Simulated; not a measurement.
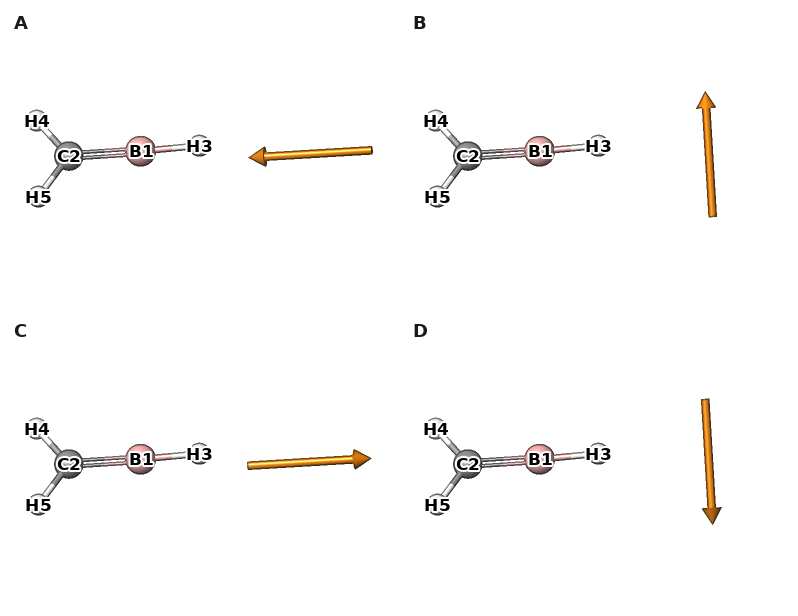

The same molecule four times, each with an arrow. Geometry: atoms displaced at random (about 0.015 Å) from a stationary point of GFN2-xTB. Properties computed with RKS CAM-B3LYP-D4/def2-TZVPP.

**Which arrow points along the dipole moment, from the negative to the positive end?**

C. The dipole moment is 0.64 D; it points from the side of H4 to the side of H3 (the outermost atoms at the two ends).

Timing: the CAM-B3LYP-D4/def2-TZVPP run behind this (5 atoms in its input) needed 0.5 s on 4 threads (processor not recorded). The program was a development build.
